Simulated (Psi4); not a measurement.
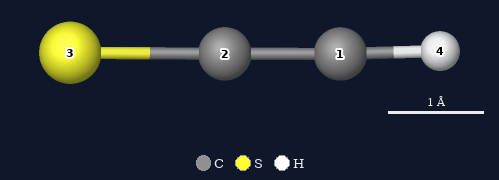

Fig. 1: The structure as given in the input (ball-and-stick view, seen at a tilt; atoms are numbered from 1 in the order of the input).

Property calculation of C$_{2}$HS

C$_{2}$HS, multiplicity 2, computed with wB97X-D/def2-TZVPPD, UKS (Psi4 1.11).

The geometry comes from this level: GFN2-xTB.

Input (run.py)
```python
import psi4

psi4.set_memory(1600000000)
psi4.set_num_threads(1)
psi4.core.set_output_file('c2hs.out', False)

geom = psi4.geometry("""
0 2
C     -0.62863629     1.10749289    -0.63604402
C      0.38359551    -0.69946323     0.36507619
S      1.72382707    -3.11065928     1.72254205
H     -1.47876738     2.70264851    -1.45157423
units bohr
symmetry c1
""")

psi4.set_options({
    'basis': 'def2-TZVPPD',
    'reference': 'uks',
    'puream': True,
    'scf_type': 'pk',
    'dft_radial_points': 99,
    'dft_spherical_points': 590,
    'maxiter': 150,
})

E, wfn = psi4.energy("WB97X-D", return_wfn=True)
psi4.oeprop(wfn, "DIPOLE", "QUADRUPOLE", "MULLIKEN_CHARGES", "LOWDIN_CHARGES", title="WB97X-D")
print('E =', round(E, 9))
```

Machine: 1 thread of Intel Xeon @ 2.50GHz (Skylake/Cascade Lake), 16 GiB of memory available, shared host.

Launched with:
```bash
python run.py
```

Output
```
=> Loading Basis Set <=

    Name: DEF2-TZVPPD
    Role: ORBITAL
    Keyword: BASIS

   => WB97X-D: Empirical Dispersion <=

    Chai and Head-Gordon Dispersion Correction

        s6 =       1.000000

         ---------------------------------------------------------
                                   SCF
                              UKS Reference
                        1 Threads,   1525 MiB Core
         ---------------------------------------------------------

  ==> Geometry <==

    Molecular point group: c1
    Full point group: C1

    Geometry (in Bohr), charge = 0, multiplicity = 2:

       Center              X                  Y                   Z               Mass
    ------------   -----------------  -----------------  -----------------  -----------------
         C           -1.518134113025     2.719185316128    -1.519841527032    12.000000000000
         C           -0.505902313025     0.912229196128    -0.518721317032    12.000000000000
         S            0.834329246975    -1.498966853872     0.838744542968    31.972071174400
         H           -2.368265203025     4.314340936128    -2.335371737032     1.007825032230

  Running in c1 symmetry.

  Rotational constants: A =  10789.81615  B =      0.19617  C =      0.19616 [cm^-1]
  Rotational constants: A = 323470550.52176  B =   5880.95591  C =   5880.86672 [MHz]
  Nuclear repulsion =   71.335602648871827

  Charge       = 0
  Multiplicity = 2
  Electrons    = 29
  Nalpha       = 15
  Nbeta        = 14

  ==> Algorithm <==

  SCF Algorithm Type is PK.
  DIIS enabled.
  MOM disabled.
  Fractional occupation disabled.
  Guess Type is SAD.
  Energy threshold   = 1.00e-06
  Density threshold  = 1.00e-06
  Integral threshold = 1.00e-12

  ==> Primary Basis <==

  Basis Set: DEF2-TZVPPD
    Blend: DEF2-TZVPPD
    Number of shells: 50
    Number of basis functions: 142
    Number of Cartesian functions: 162
    Spherical Harmonics?: true
    Max angular momentum: 3

  ==> DFT Potential <==

   => LibXC <=

    Version 7.1.2

   => Composite Functional: WB97X-D <=

    wB97X-D Hyb-GGA Exchange-Correlation Functional

    Deriv               =              1
    GGA                 =           TRUE
    Meta                =          FALSE

    Exchange Hybrid     =           TRUE
    MP2 Hybrid          =          FALSE

   => Exchange-Correlation Functionals <=

    1.0000   wB97X-D range-separated functional

   => Exact (HF) Exchange <=

    0.7780            HF,LR [omega = 0.2000]
    0.2220               HF

   => LibXC Density Thresholds  <==

    XC_HYB_GGA_XC_WB97X_D:  1.00E-14

   => Molecular Quadrature <=

    Radial Scheme          =       TREUTLER
    Pruning Scheme         =           NONE
    Nuclear Scheme         =       TREUTLER

    Blocking Scheme        =         OCTREE
    BS radius alpha        =              1
    Pruning alpha          =              1
    Radial Points          =             99
    Spherical Points       =            590
    Total Points           =         227158
    Total Blocks           =           1732
    Max Points             =            256
    Max Functions          =            139
    Weights Tolerance      =       1.00E-15

  ==> Integral Setup <==

  Using integral reordering PK algorithm.
  Sizing the integral batches needed.
  Building batch lookup table.
   Calculation information:
      Number of atoms:                   4
      Number of AO shells:              50
      Number of primitives:             83
      Number of atomic orbitals:       162
      Number of basis functions:       142

      Integral cutoff                 1.00e-12
      Number of threads:                 1

	Batch   1 pq = [       0,   10153] index = [             0,51546781] size =     51546781
  Task number: 2
  Buffer size: 30375000
  Buffer per thread: 2
  We computed 797285 shell quartets total.
  Whereas there are 813450 unique shell quartets.

  Computing range-separated integrals for PK
  wK Task number: 1
  wK Buffer size: 60750000
  wK Buffer per thread: 1
  We computed 761974 wK shell quartets total.
  Whereas there are 813450 wK unique shell quartets.

  ==> DiskJK: Disk-Based J/K Matrices <==

    J tasked:                  Yes
    K tasked:                  Yes
    wK tasked:                 Yes
    Omega:               2.000E-01
    Memory [MiB]:             1029
    Schwarz Cutoff:          1E-12

  Cached 14.3% of DFT collocation blocks in 0.116 [GiB].

  Minimum eigenvalue in the overlap matrix is 1.0407480497E-06.
  Reciprocal condition number of the overlap matrix is 1.2667149498E-07.
    Using symmetric orthogonalization.

  ==> Pre-Iterations <==

  SCF Guess: Superposition of Atomic Densities via on-the-fly atomic UHF (no occupation information).

   -------------------------
    Irrep   Nso     Nmo
   -------------------------
     A        142     142
   -------------------------
    Total     142     142
   -------------------------

  ==> Iterations <==

                        Total Energy        Delta E     RMS |[F,P]|

   @UKS iter SAD:  -474.21806120531170   -4.74218e+02   0.00000e+00
   @UKS iter   1:  -474.75091958790341   -5.32858e-01   4.11137e-03 ADIIS/DIIS
   @UKS iter   2:  -474.73137322711716    1.95464e-02   3.84861e-03 ADIIS/DIIS
   @UKS iter   3:  -474.89747141490557   -1.66098e-01   8.48418e-04 ADIIS/DIIS
   @UKS iter   4:  -474.90426924779575   -6.79783e-03   1.97332e-04 ADIIS/DIIS
   @UKS iter   5:  -474.90479090096284   -5.21653e-04   1.46870e-04 ADIIS/DIIS
   @UKS iter   6:  -474.90506085534736   -2.69954e-04   3.41389e-05 DIIS
   @UKS iter   7:  -474.90513164977398   -7.07944e-05   1.38998e-05 DIIS
   @UKS iter   8:  -474.90514119184422   -9.54207e-06   6.23213e-06 DIIS
   @UKS iter   9:  -474.90514412829543   -2.93645e-06   2.76789e-06 DIIS
   @UKS iter  10:  -474.90514481351056   -6.85215e-07   1.17487e-06 DIIS
   @UKS iter  11:  -474.90514495428062   -1.40770e-07   4.65958e-07 DIIS
  Energy and wave function converged.

  ==> Post-Iterations <==

   Electrons on quadrature grid:
      Nalpha   =   15.0000000022 ; deviation = 2.229e-09
      Nbeta    =   14.0000000017 ; deviation = 1.726e-09
      Ntotal   =   29.0000000040 ; deviation = 3.955e-09

   @Spin Contamination Metric:   2.276698228E-02
   @S^2 Expected:                7.500000000E-01
   @S^2 Observed:                7.727669823E-01
   @S   Expected:                5.000000000E-01
   @S   Observed:                5.000000000E-01

    Orbital Energies [Eh]
    ---------------------

    Alpha Occupied:

       1A    -89.059999     2A    -10.344050     3A    -10.325283
       4A     -8.091419     5A     -6.043312     6A     -6.037929
       7A     -6.029987     8A     -0.927526     9A     -0.838772
      10A     -0.654079    11A     -0.537141    12A     -0.469154
      13A     -0.451672    14A     -0.355196    15A     -0.327917

    Alpha Virtual:

      16A      0.057768    17A      0.065726    18A      0.066642
      19A      0.071843    20A      0.091365    21A      0.097802
      22A      0.100851    23A      0.147021    24A      0.165335
      25A      0.197706    26A      0.197985    27A      0.198159
      28A      0.201972    29A      0.223992    30A      0.260188
      31A      0.285259    32A      0.287243    33A      0.287260
      34A      0.287963    35A      0.308404    36A      0.330138
      37A      0.334363    38A      0.340280    39A      0.384262
      40A      0.391896    41A      0.398231    42A      0.414198
      43A      0.414360    44A      0.470782    45A      0.480078
      46A      0.496007    47A      0.543441    48A      0.543880
      49A      0.572323    50A      0.580570    51A      0.589340
      52A      0.616653    53A      0.673007    54A      0.678640
      55A      0.688373    56A      0.755883    57A      0.767640
      58A      0.777884    59A      0.840617    60A      0.840686
      61A      0.862512    62A      0.917010    63A      0.942579
      64A      0.956272    65A      1.092263    66A      1.097911
      67A      1.099349    68A      1.205170    69A      1.277269
      70A      1.287583    71A      1.430315    72A      1.564656
      73A      1.573920    74A      1.589942    75A      1.590833
      76A      1.603545    77A      1.640941    78A      1.641804
      79A      1.687616    80A      1.710347    81A      1.710364
      82A      1.764928    83A      1.775468    84A      1.779822
      85A      1.783602    86A      1.840020    87A      1.891952
      88A      1.995676    89A      2.008851    90A      2.081388
      91A      2.104821    92A      2.123036    93A      2.419949
      94A      2.558523    95A      2.573900    96A      2.577877
      97A      2.577898    98A      2.615841    99A      2.616794
     100A      2.716425   101A      2.863414   102A      2.925125
     103A      2.937618   104A      2.980199   105A      2.980203
     106A      2.990935   107A      3.077375   108A      3.077541
     109A      3.199576   110A      3.201922   111A      3.214953
     112A      3.217757   113A      3.218733   114A      3.394099
     115A      3.394145   116A      3.420216   117A      3.612059
     118A      3.624289   119A      4.003490   120A      4.093911
     121A      4.094123   122A      4.145506   123A      4.151974
     124A      4.524086   125A      4.796186   126A      4.849169
     127A      4.861883   128A      5.458778   129A      5.470207
     130A      5.820693   131A      6.086862   132A      6.812010
     133A      6.812075   134A      6.972865   135A      6.986282
     136A      7.354090   137A      9.096103   138A      9.114422
     139A      9.627730   140A     21.114705   141A     23.151936
     142A     24.107944

    Beta Occupied:

       1A    -89.055697     2A    -10.345761     3A    -10.320041
       4A     -8.087657     5A     -6.035267     6A     -6.030041
       7A     -6.027245     8A     -0.914952     9A     -0.812341
      10A     -0.645291    11A     -0.524290    12A     -0.448178
      13A     -0.426145    14A     -0.316574

    Beta Virtual:

      15A     -0.103071    16A      0.059396    17A      0.068142
      18A      0.071574    19A      0.075134    20A      0.099490
      21A      0.102991    22A      0.115704    23A      0.154135
      24A      0.167398    25A      0.201070    26A      0.201189
      27A      0.203003    28A      0.206164    29A      0.227066
      30A      0.260493    31A      0.288002    32A      0.288493
      33A      0.288840    34A      0.288938    35A      0.312295
      36A      0.331788    37A      0.339409    38A      0.340973
      39A      0.385653    40A      0.399468    41A      0.399485
      42A      0.413663    43A      0.414006    44A      0.481191
      45A      0.482512    46A      0.499670    47A      0.566583
      48A      0.568376    49A      0.574702    50A      0.589396
      51A      0.590451    52A      0.617904    53A      0.674196
      54A      0.690208    55A      0.690489    56A      0.760483
      57A      0.776233    58A      0.779114    59A      0.850716
      60A      0.850863    61A      0.867392    62A      0.916887
      63A      0.950778    64A      0.957321    65A      1.100280
      66A      1.102659    67A      1.103244    68A      1.210185
      69A      1.287246    70A      1.288908    71A      1.436247
      72A      1.567834    73A      1.584797    74A      1.591992
      75A      1.608063    76A      1.608417    77A      1.656892
      78A      1.657576    79A      1.692859    80A      1.742511
      81A      1.742746    82A      1.778063    83A      1.782654
      84A      1.797532    85A      1.799471    86A      1.842816
      87A      1.895939    88A      2.007344    89A      2.011310
      90A      2.108777    91A      2.111888    92A      2.130066
      93A      2.425605    94A      2.576358    95A      2.577841
      96A      2.589618    97A      2.589748    98A      2.627580
      99A      2.628493   100A      2.719433   101A      2.868704
     102A      2.935865   103A      2.939729   104A      2.991080
     105A      2.991224   106A      2.993876   107A      3.092223
     108A      3.094309   109A      3.202833   110A      3.206178
     111A      3.214553   112A      3.215381   113A      3.219315
     114A      3.406244   115A      3.407265   116A      3.427317
     117A      3.618906   118A      3.624309   119A      4.004087
     120A      4.102160   121A      4.102733   122A      4.148789
     123A      4.151332   124A      4.528712   125A      4.800002
     126A      4.860167   127A      4.864246   128A      5.473186
     129A      5.473595   130A      5.825931   131A      6.093682
     132A      6.815234   133A      6.818345   134A      6.977752
     135A      6.986549   136A      7.357825   137A      9.108365
     138A      9.115013   139A      9.630546   140A     21.118388
     141A     23.154324   142A     24.113078

    Final Occupation by Irrep:
              A
    DOCC [    14 ]
    SOCC [     1 ]
    NA   [    15 ]
    NB   [    14 ]

  @UKS Final Energy:  -474.90514495428062

   => Energetics <=

    Nuclear Repulsion Energy =             71.3356026488718271
    One-Electron Energy =                -793.8723684865008181
    Two-Electron Energy =                 274.0584397846636193
    DFT Exchange-Correlation Energy =     -26.4265276151672985
    Empirical Dispersion Energy =          -0.0002912861479583
    VV10 Nonlocal Energy =                  0.0000000000000000
    Total Energy =                       -474.9051449542806154

  UHF NO Occupations:
  HONO-2 :   13  A 1.9991541
  HONO-1 :   14  A 1.9904032
  HONO-0 :   15  A 1.0000000
  LUNO+0 :   16  A 0.0095968
  LUNO+1 :   17  A 0.0008459
  LUNO+2 :   18  A 0.0004835
  LUNO+3 :   19  A 0.0002748

Computation Completed

Properties will be evaluated at   0.000000,   0.000000,   0.000000 [a0]

Properties computed using the SCF density matrix

 Multipole Moments:

 ------------------------------------------------------------------------------------
     Multipole            Electronic (a.u.)      Nuclear  (a.u.)        Total (a.u.)
 ------------------------------------------------------------------------------------

 L = 1.  Multiply by 2.5417464519 to convert [e a0] to [Debye]
 Dipole X            :          0.9287773           -1.1632158           -0.2344385
 Dipole Y            :         -1.6787002            2.1193583            0.4406581
 Dipole Z            :          0.9216818           -1.1468361           -0.2251543
 Magnitude           :                                                    0.5475724

 ------------------------------------------------------------------------------------

	total time  =         74 seconds =       1.23 minutes

Properties will be evaluated at   0.000000,   0.000000,   0.000000 [a0]

Properties computed using the WB97X-D density matrix

 Multipole Moments:

 ------------------------------------------------------------------------------------
     Multipole            Electronic (a.u.)      Nuclear  (a.u.)        Total (a.u.)
 ------------------------------------------------------------------------------------

 L = 1.  Multiply by 2.5417464519 to convert [e a0] to [Debye]
 Dipole X            :          0.9287773           -1.1632158           -0.2344385
 Dipole Y            :         -1.6787002            2.1193583            0.4406581
 Dipole Z            :          0.9216818           -1.1468361           -0.2251543
 Magnitude           :                                                    0.5475724

 L = 2.  Multiply by 1.3450342976 to convert [e a0^2] to [Debye ang]
 Quadrupole XX       :        -49.4252507           32.1103748          -17.3148759
 Quadrupole XY       :         55.7199425          -57.7651348           -2.0451923
 Quadrupole XZ       :        -31.7634955           32.1458788            0.3823832
 Quadrupole YY       :       -119.4778856          103.9207491          -15.5571365
 Quadrupole YZ       :         55.5025519          -57.8271351           -2.3245832
 Quadrupole ZZ       :        -50.1084422           32.1837801          -17.9246621
 Traceless XX        :         23.5786088          -23.9612599           -0.3826511
 Traceless YY        :        -46.4740261           47.8491145            1.3750883
 Traceless ZZ        :         22.8954173          -23.8878545           -0.9924372

 ------------------------------------------------------------------------------------
  Mulliken Charges: (a.u.)
   Center  Symbol    Alpha    Beta     Spin     Total
       1     C     3.21451  2.99531  0.21920 -0.20982
       2     C     2.93144  2.87252  0.05892  0.19604
       3     S     8.48769  7.75403  0.73366 -0.24171
       4     H     0.36637  0.37814 -0.01178  0.25549

   Total alpha = 15.00000, Total beta = 14.00000, Total charge =  0.00000

  Lowdin Charges: (a.u.)
   Center  Symbol    Alpha    Beta     Spin     Total
       1     C     3.06160  2.78152  0.28008  0.15688
       2     C     3.43129  3.31786  0.11343 -0.74916
       3     S     7.94647  7.37125  0.57522  0.68227
       4     H     0.56063  0.52936  0.03127 -0.08999

  Total alpha = 15.00000, Total beta = 14.00000, Total charge =  0.00000
```

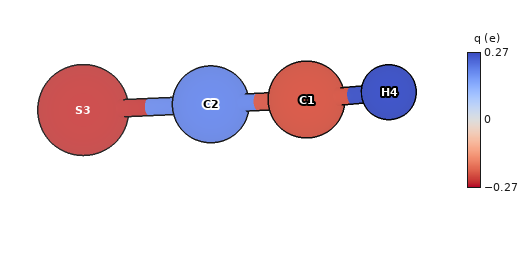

Fig. 2: Mulliken charges, as the colour of each atom (ball-and-stick view, seen at a tilt; atoms are numbered from 1 in the order of the input). By element: C −0.21 to +0.20, S −0.24 and H +0.26 e.

Results in brief

- outcome: converged
- total energy: −474.905145 hartree
- dispersion energy: −0.000291 hartree
- basis functions: 142
- ⟨S²⟩: 0.773
- dipole moment: 1.39 D
- wall time: 76 s
- peak memory: 1.1 GiB
